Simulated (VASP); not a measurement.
# InSb (F-43m) under biaxial strain in the (110) plane

How do the elastic response and the band edges of InSb follow biaxial strain in the (110) plane?

Method: PBEsol; plane waves and PAW (In_d, Sb), in the first sound run; inputs show where later runs differ, in VASP 6.6.1.

**1. Set-up**

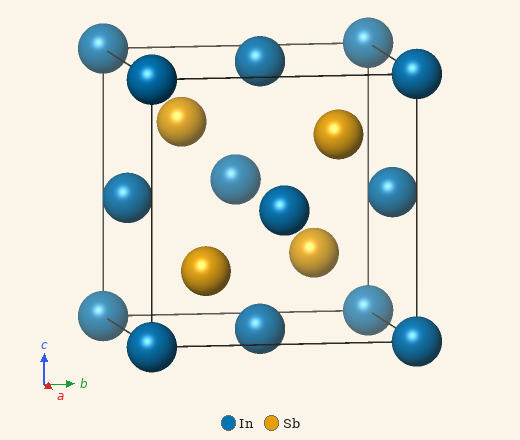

The cell as given, slightly off an axis (indium blue, antimony orange). This picture shows the conventional cell, with its axes. Some periodic images of atoms are drawn too.

**2. Relax the crystal, PBEsol**

The series starts from the cell that this level prefers, so that zero strain is near zero stress.

This step took 2 runs in a row; the last is shown.

Level: PBEsol; plane waves and PAW (In_d, Sb).

File INCAR:

```
SYSTEM = InSb
PREC = Accurate
ENCUT = 450
EDIFF = 1E-07
NELM = 120
ISMEAR = 0
SIGMA = 0.02
LREAL = .FALSE.
ALGO = Normal
GGA = PS
NBANDS = 15
LASPH = .TRUE.
LORBIT = 11
LWAVE = .FALSE.
LCHARG = .FALSE.
KPAR = 16
IBRION = 2
NSW = 40
ISIF = 3
EDIFFG = -0.005
POTIM = 0.4
```

File POSCAR:

```
InSb
1.0
    0.0000000000      3.2608859934      3.2608859934
    3.2608859934      0.0000000000      3.2608859934
    3.2608859934      3.2608859934      0.0000000000
In Sb
1 1
Direct
    0.0000000000      0.0000000000      0.0000000000
    0.2500000000      0.2500000000      0.2500000000
```

File KPOINTS:

```
Automatic mesh
0
Gamma
8 8 8
0 0 0
```

Potentials, in the order of the species: In_d and Sb (PBE family, release 64).

On the command line:

```
$ mpirun -np 16 vasp_std
```

What it wrote:

```text
[banner, memory and clock lines left out]
running   16 mpi-ranks, on    1 nodes
[...]
|                                                                             |
|           W    W    AA    RRRRR   N    N  II  N    N   GGGG   !!!           |
|           W    W   A  A   R    R  NN   N  II  NN   N  G    G  !!!           |
|           W    W  A    A  R    R  N N  N  II  N N  N  G       !!!           |
|           W WW W  AAAAAA  RRRRR   N  N N  II  N  N N  G  GGG   !            |
|           WW  WW  A    A  R   R   N   NN  II  N   NN  G    G                |
|           W    W  A    A  R    R  N    N  II  N    N   GGGG   !!!           |
|                                                                             |
|     For optimal performance we recommend to set                             |
|       NCORE = 2 up to number-of-cores-per-socket                            |
|     NCORE specifies how many cores store one orbital (NPAR=cpu/NCORE).      |
|     This setting can greatly improve the performance of VASP for DFT.       |
[...]
|     You enforced a specific xc type in the INCAR file but a different       |
|     [... a line on the potential file left out ...]
|     I HOPE YOU KNOW WHAT YOU ARE DOING!                                     |
|                                                                             |

 LDA part: xc-table for (Slater+PW92), standard interpolation
 POSCAR, INCAR and KPOINTS ok, starting setup
[...]
entering main loop
       N       E                     dE             d eps       ncg     rms          rms(c)
DAV:   1     0.109302008111E+03    0.10930E+03   -0.73916E+03   870   0.106E+03
DAV:   2    -0.525982122318E+00   -0.10983E+03   -0.10683E+03   919   0.277E+02
DAV:   3    -0.763874222156E+01   -0.71128E+01   -0.70817E+01  1108   0.755E+01
DAV:   4    -0.782722606831E+01   -0.18848E+00   -0.18838E+00  1080   0.143E+01
[...]
DAV:  11    -0.769585218201E+01   -0.21064E-04   -0.36290E-05   975   0.516E-02    0.226E-02
DAV:  12    -0.769585279603E+01   -0.61402E-06   -0.13049E-06  1070   0.963E-03    0.597E-03
DAV:  13    -0.769585275110E+01    0.44934E-07   -0.60731E-07  1024   0.604E-03
   1 F= -.76958528E+01 E0= -.76958226E+01  d E =-.769585E+01
[...]
reached required accuracy - stopping structural energy minimisation
```

Elapsed: 9.6 s, on 16 MPI ranks of AMD EPYC 7R43, shared host; peak memory 2.6 GiB; 1.9 min of CPU time.

The logs omit lines about the potential files and the build; timing stands in the text.

OUTCAR, selected parts (step 2):

```text
  Total       -0.0015933     -0.0015933     -0.0015933      0.0000000      0.0000000     -0.0000000
  in kB       -0.0368096     -0.0368096     -0.0368096      0.0000000      0.0000000     -0.0000000
  external PRESSURE =      -0.0368096 kB  Pullay stress =       0.0000000 kB

 POSITION                                       TOTAL-FORCE (eV/Angst)
 -----------------------------------------------------------------------------------
      0.00000      0.00000      0.00000         0.000000      0.000000      0.000000
      1.63044      1.63044      1.63044        -0.000000     -0.000000     -0.000000
 -----------------------------------------------------------------------------------
    total drift:                               -0.000000     -0.000000     -0.000000

  FREE ENERGIE OF THE ION-ELECTRON SYSTEM (eV)
  ---------------------------------------------------
  free  energy   TOTEN  =        -7.6958527511 eV

  energy  without entropy=       -7.6957924924  energy(sigma->0) =       -7.69582262

 reached required accuracy - stopping structural energy minimisation

[... 3 further parts left out ...]
[key lines of the parts left out:]
E-fermi :   4.7638
```

Numbers from this step:

```
energy(sigma→0) of the program : -7.6958 eV
stress, compression positive   : 0.00 along [110], 0.00 across it (mean), GPa
volume                         : 69.348 Å³
ionic steps                    : 1
```

**3. Strain along the normal, PBEsol**

One member in full: the plane is strained by 0.5 %, and the strain along the normal is moved by secant steps until the normal stress is under 0.012 GPa or five steps are spent; the atoms relax at each step.

This step took 3 runs, each at a new trial strain with the atoms of the one before; the last is shown.

Level: PBEsol; plane waves and PAW (In_d, Sb); cell typed or built by script.

INCAR: that of step 2 with these lines changed.

```diff
@@ -15,7 +15,7 @@
 LCHARG = .FALSE.
-KPAR = 16
-IBRION = 2
-NSW = 40
-ISIF = 3
-EDIFFG = -0.005
-POTIM = 0.4
+KPAR = 4
+IBRION = 1
+NSW = 25
+ISIF = 2
+EDIFFG = -0.004
+POTIM = 0.3
```

File POSCAR:

```
InSb
1.0
   -0.0145728160      3.2626176070      3.2771904230
    3.2626176070     -0.0145728160      3.2771904230
    3.2480447900      3.2480447900      0.0000000000
In Sb
1 1
Direct
    0.9991809695      0.9991809695      0.0008190305
    0.2508190305      0.2508190305      0.2491809695
```

KPOINTS is that of step 2.

On the command line:

```
$ mpirun -np 4 vasp_std
```

What it wrote:

```text
[banner, memory and clock lines left out]
running    4 mpi-ranks, on    1 nodes
[...]
[... a notice as in an earlier step ...]

 LDA part: xc-table for (Slater+PW92), standard interpolation
 POSCAR, INCAR and KPOINTS ok, starting setup
[...]
entering main loop
       N       E                     dE             d eps       ncg     rms          rms(c)
DAV:   1     0.105936601089E+03    0.10594E+03   -0.72571E+03  2850   0.106E+03
DAV:   2    -0.115037418428E+01   -0.10709E+03   -0.10429E+03  3137   0.269E+02
DAV:   3    -0.765007485998E+01   -0.64997E+01   -0.64766E+01  3620   0.723E+01
DAV:   4    -0.782583286184E+01   -0.17576E+00   -0.17571E+00  3566   0.140E+01
[...]
DAV:  11    -0.769505081099E+01   -0.20797E-04   -0.35676E-05  3333   0.520E-02    0.222E-02
DAV:  12    -0.769505138376E+01   -0.57277E-06   -0.12537E-06  3704   0.966E-03    0.617E-03
DAV:  13    -0.769505137216E+01    0.11603E-07   -0.62199E-07  3438   0.613E-03
   1 F= -.76950514E+01 E0= -.76950473E+01  d E =-.769505E+01
 BRION: g(F)=  0.413E-08 g(S)=  0.000E+00
 reached required accuracy - stopping structural energy minimisation
```

It took 49 s on 4 MPI ranks; peak memory 0.8 GiB; 2.6 min of CPU time.

OUTCAR, selected parts (step 3):

```text
  Total       -0.0974407     -0.0974407     -0.1442864      0.0950021     -0.0000000     -0.0000000
  in kB       -2.2376668     -2.2376668     -3.3134510      2.1816671     -0.0000000     -0.0000000
  external PRESSURE =      -2.5962615 kB  Pullay stress =       0.0000000 kB

 POSITION                                       TOTAL-FORCE (eV/Angst)
 -----------------------------------------------------------------------------------
      3.24804      3.24804      6.54901         0.000000      0.000000      0.000267
      1.62402      1.62402      1.64396        -0.000000     -0.000000     -0.000267
 -----------------------------------------------------------------------------------
    total drift:                               -0.000000     -0.000000      0.000468

  FREE ENERGIE OF THE ION-ELECTRON SYSTEM (eV)
  ---------------------------------------------------
  free  energy   TOTEN  =        -7.6950513722 eV

  energy  without entropy=       -7.6950432319  energy(sigma->0) =       -7.69504730

[... 1 part as in an earlier step ...]

[... 3 further parts left out ...]
[key lines of the parts left out:]
E-fermi :   4.7087
```

Numbers from this step:

```
energy(sigma→0) of the program : -7.6950 eV
stress, compression positive   : -0.01 along [110], -0.39 across it (mean), GPa
ionic steps                    : 1
```

**4. Band edges, HSE06**

Short lines in KPOINTS_OPT sample the zone centre along and across the axis, for masses, and the other valleys.

Level: HSE06; plane waves and PAW (In_d, Sb); cell typed or built by script.

File INCAR:

```
SYSTEM = InSb
PREC = Accurate
ENCUT = 450
EDIFF = 1E-06
NELM = 100
ISMEAR = 0
SIGMA = 0.02
LREAL = .FALSE.
ALGO = Normal
LHFCALC = .TRUE.
AEXX = 0.25
GGA = PE
HFSCREEN = 0.2
LASPH = .TRUE.
NBANDS = 14
PRECFOCK = Fast
LWAVE = .FALSE.
LCHARG = .FALSE.
KPAR = 4
```

POSCAR is that of step 3.

File KPOINTS:

```
Automatic mesh
0
Gamma
4 4 4
0 0 0
```

File KPOINTS_OPT:

```
Line mode
6
Line-mode
Reciprocal
  0.00000000   0.00000000   0.00000000
  0.01827667   0.01827667   0.03655335

  0.00000000   0.00000000   0.00000000
 -0.01844068   0.01844068  -0.00000000

  0.31000000   0.31000000   0.00000000
  0.50000000   0.50000000   0.00000000

  0.00000000   0.31000000   0.31000000
  0.00000000   0.50000000   0.50000000

  0.45000000   0.45000000   0.45000000
  0.50000000   0.50000000   0.50000000

  0.45000000   0.00000000   0.00000000
  0.50000000   0.00000000   0.00000000

  0.42500000   0.42500000   0.00000000
  0.42488403   0.45096309   0.02584712

  0.50000000   0.50000000   0.50000000
  0.48155932   0.51844068   0.50000000
```

On the command line:

```
$ mpirun -np 4 vasp_std
```

What it wrote:

```text
[banner, memory and clock lines left out]
running    4 mpi-ranks, on    1 nodes
[...]
LDA part: xc-table for (Slater+PW92), standard interpolation
 found WAVECAR, reading the header
 POSCAR, INCAR and KPOINTS ok, starting setup
[...]
reading WAVECAR
 the WAVECAR file was read successfully
 initial charge from wavefunction
 entering main loop
       N       E                     dE             d eps       ncg     rms          rms(c)
DAV:   1    -0.835110627869E+01   -0.83511E+01   -0.22336E+00   612   0.141E+01    0.183E+01
DAV:   2    -0.837119805668E+01   -0.20092E-01   -0.63955E-02   592   0.218E+00    0.122E+01
DAV:   3    -0.836931737598E+01    0.18807E-02   -0.58703E-03   792   0.974E-01    0.768E+00
DAV:   4    -0.836851757551E+01    0.79980E-03   -0.51355E-04   596   0.296E-01    0.459E+00
DAV:   5    -0.836829378914E+01    0.22379E-03   -0.20259E-04   612   0.145E-01    0.275E+00
DAV:   6    -0.836823675520E+01    0.57034E-04   -0.46675E-05   596   0.736E-02    0.164E+00
DAV:   7    -0.836822273659E+01    0.14019E-04   -0.10462E-05   606   0.374E-02    0.980E-01
DAV:   8    -0.836822175767E+01    0.97891E-06   -0.37496E-06   564   0.199E-02
   1 F= -.83682218E+01 E0= -.83682218E+01  d E =-.142227E-32
 Start KPOINTS_OPT (optional k-point list driver)
k-point batch [1-18\48]
       N       E                     dE             ncg
DAV:   1     0.619320225931E+03   -0.27891E+04      510
DAV:   2    -0.182440611593E+04   -0.24437E+04      504
DAV:   3    -0.200654971926E+04   -0.18214E+03      672
DAV:   4    -0.201602759518E+04   -0.94779E+01      588
DAV:   5    -0.201624865585E+04   -0.22106E+00      706
DAV:   6    -0.201625471587E+04   -0.60600E-02      690
DAV:   7    -0.201625483018E+04   -0.11431E-03      696
DAV:   8    -0.201625483203E+04   -0.18568E-05      486
DAV:   9    -0.201625483223E+04   -0.19882E-06      354
[...]
k-point batch [37-48\48]
       N       E                     dE             ncg
DAV:   1     0.308045573764E+04   -0.57519E+04      336
DAV:   2     0.148609011975E+04   -0.15944E+04      342
DAV:   3     0.136309655203E+04   -0.12299E+03      426
DAV:   4     0.135902735692E+04   -0.40692E+01      472
DAV:   5     0.135885489777E+04   -0.17246E+00      508
DAV:   6     0.135885011498E+04   -0.47828E-02      488
DAV:   7     0.135885001000E+04   -0.10499E-03      508
DAV:   8     0.135885000872E+04   -0.12786E-05      354
DAV:   9     0.135885000852E+04   -0.19650E-06      354
```

Wall time 18 min (4 MPI ranks); peak memory 1.1 GiB.

OUTCAR, selected parts (step 4):

```text
  LATTYP: Found a body centered orthorhombic cell.
 ALAT       =     4.5934289932
 B/A-ratio  =     1.0089732854
 C/A-ratio  =     1.4269037043

 Subroutine GETGRP returns: Found  4 space group operations
 (whereof  4 operations were pure point group operations)

The static configuration has the point symmetry C_2v.

 Found     18 irreducible k-points:

   k-points           NKPTS =     18   k-points in BZ     NKDIM =     64   number of bands    NBANDS=     14

   dimension x,y,z NGX =    32 NGY =   32 NGZ =   32
   dimension x,y,z NGXF=    64 NGYF=   64 NGZF=   64

   ENCUT  =  450.0 eV  33.07 Ry    5.75 a.u.   8.00  8.00  7.95*2*pi/ulx,y,z

   NELECT =      18.0000    total number of electrons

  exchange ACFDT corr.  =         0.00000000  see jH, gK, PRB 81, 115126

 E-fermi :   4.6489

 k-point     1 :       0.0000    0.0000    0.0000
  band No.  band energies     occupation
    ...
      5     -11.8304      2.00000
      6      -7.1015      2.00000
      7       4.4166      2.00000
      8       4.4257      2.00000
      9       4.4852      2.00000
     10       4.8509      0.00000
     11       8.0689      0.00000
     12       8.1142      0.00000
     13       8.1356      0.00000
     14      11.0204      0.00000

 k-point     2 :       0.2500    0.0000    0.0000
  band No.  band energies     occupation
    ...
      5     -11.8306      2.00000
      6      -6.5326      2.00000
      7       0.6735      2.00000
      8       3.8205      2.00000
      9       3.8819      2.00000
     10       5.9603      0.00000
     11       8.8615      0.00000
     12       8.8913      0.00000
     13       9.9036      0.00000
     14      12.1891      0.00000

 POSITION                                       TOTAL-FORCE (eV/Angst)
 -----------------------------------------------------------------------------------
      3.24804      3.24804      6.54901         0.000000      0.000000      0.015310
      1.62402      1.62402      1.64396        -0.000000     -0.000000     -0.015310
 -----------------------------------------------------------------------------------
    total drift:                               -0.000002     -0.000003      0.000507

  FREE ENERGIE OF THE ION-ELECTRON SYSTEM (eV)
  ---------------------------------------------------
  free  energy   TOTEN  =        -8.3682217577 eV

  energy  without entropy=       -8.3682217577  energy(sigma->0) =       -8.36822176

[... 1 part as in an earlier step ...]

[... 7 further parts left out ...]
```

This run gave:

| Property | Result |
| --- | --- |
| energy(sigma→0) of the program | -8.3682 eV |

**5. The whole series**

Hybrid runs start from orbitals of a short PBEsol run, not shown.

The other members went through these steps as far as the tables show, with the same cutoff and, step by step, the same mesh; 41 runs are not shown. The session took 10 core hours (wall time by ranks) on a shared machine.

```csv
in-plane strain (%),strain along the normal (%),"in-plane stress, tension positive (GPa)",energy above the unstrained row (meV/atom)
-2.000,1.561,-1.661,7.116
-1.500,1.155,-1.238,3.974
-1.000,0.761,-0.819,1.742
-0.500,0.393,-0.400,0.419
0,0.000,0.004,0.000
0.500,-0.394,0.387,0.388
1.000,-0.729,0.790,1.648
1.500,-1.045,1.191,3.789
2.000,-1.348,1.582,6.791
```

Slopes at zero strain, from cubics through all rows: strain ratio -0.756, stress over strain 80 GPa.

Band edges at HSE06, counted from the valence-band top at Γ, with one row partly withheld:

```csv
in-plane strain (%),gap (eV),conduction band at Γ (eV),Δ or X valley along z (eV),Δ or X valley along x (eV),L valley along [111] (eV),L valley along [-111] (eV),second valence level below the top (eV),third valence level below the top (eV)
-2.000,0.488,0.488,1.484,1.733,1.274,0.931,0.067,0.272
-1.500,0.484,0.484,1.594,1.759,1.247,0.995,0.045,0.201
-1.000,0.476,0.476,1.689,1.783,1.218,1.055,0.026,0.133
-0.500,0.462,0.462,1.764,1.805,1.190,1.109,0.012,0.067
0,0.449,0.449,1.826,1.826,1.162,1.162,0.000,0.000
0.500,0.365,0.365,1.805,1.778,1.066,1.145,0.060,0.069
1.000,0.282,0.282,1.773,1.737,0.978,1.126,0.116,0.127
1.500,?,?,1.731,1.698,0.894,1.105,0.173,0.181
2.000,0.120,0.120,1.672,1.659,0.811,1.081,0.233,0.234
```

Conduction masses, in electron masses:

```csv
in-plane strain (%),"conduction mass at Γ, across it","L [111] mass, longitudinal","L [111] mass, transverse along [1-10]"
-2.000,0.034,1.737,0.101
-1.500,0.032,1.711,0.101
-1.000,0.030,1.685,0.100
-0.500,0.028,1.680,0.100
0,0.027,1.653,0.099
0.500,0.026,1.619,0.098
1.000,0.024,1.624,0.098
1.500,0.023,1.603,0.097
2.000,0.022,1.602,0.097
```

**6. Working out the slope**

The quantity to fit is the conduction level at Γ above the mean of the three top valence levels at HSE06: 0.601, 0.566, 0.529, 0.488, 0.449, 0.408, 0.363, 0.276 eV in the rows shown.

A least-squares parabola through the 8 rows shown, with e the strain in %: E = − 0.002521 e² − 0.08163 e + 0.4486 (eV), r.m.s. residual 8.6e-4 eV.

For the withheld row, e = 1.5, the fit gives 0.3205 eV.

**7. The withheld row**

The calculation gives 0.3187 eV, so the prediction is 0.0018 eV too high, more than twice the residual of the fit.

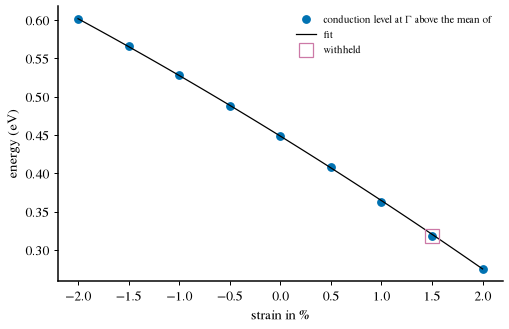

The rows, the fit and the withheld row.

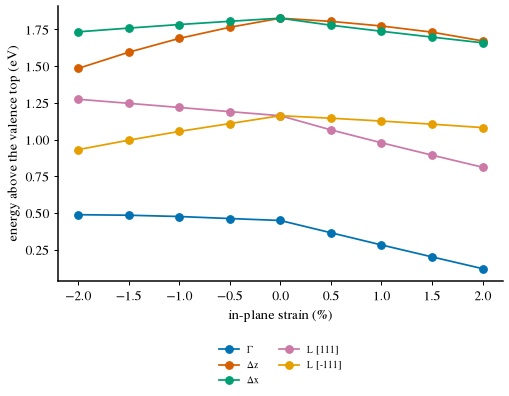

Conduction valleys at HSE06.

**8. Summary of results**

```
ratio of normal to in-plane strain                                                                      : -0.756
biaxial modulus                                                                                         : 80 GPa
gap of the unstrained cell, HSE06                                                                       : 0.45 eV
slope at zero strain of the conduction level at Γ above the mean of the three top valence levels, HSE06 : -82 meV per %
error of the predicted row                                                                              : 1.8 meV
```

**Reading.** As a check, the curvature of the energy gives 79 GPa for the same modulus (energy per volume = M × strain²), 1 % from the slope of the stress. At HSE06 the lowest conduction valley is Γ throughout, and the gap runs between 0.12 and 0.49 eV. The gap at PBEsol is under 0.05 eV in some or all rows and is left out; the elastic columns come from such cells and can be uneven. Hole masses are left out throughout, since the top bands are degenerate or cross in many series; of conduction masses, those of the Γ, L and (for Si and Ge under (001) strain) Δ valleys are kept where they change by under an eighth between rows. HSE06 ran on a coarser mesh than the semilocal levels. Spin-orbit coupling is left out at HSE06, so the valence splittings there lack it. Δ or X levels are the lowest on their line, refined by a parabola unless they lie at X; the gap is read from all points sampled and can differ from the lowest valley by some meV, or by tens of meV where strain moves the valence top off Γ. Temperature, zero-point motion and excitons are left out.

[Lines on the potential files, build, host, timing and source positions are cut from VASP's logs without a mark.]

[Logs are printed without paths, hosts, clocks, repeated set-up lines and the standing remarks that a program may print on its own settings, such as how far it seeks lower states.]

[Hosts, paths, dates, database ids (printed as entryN), source tags and the programs' standing remarks are cut or masked in the printed files.]

[In band tables of VASP the shares of atoms and orbitals are scaled to a sum of 1 inside the atoms' spheres.]
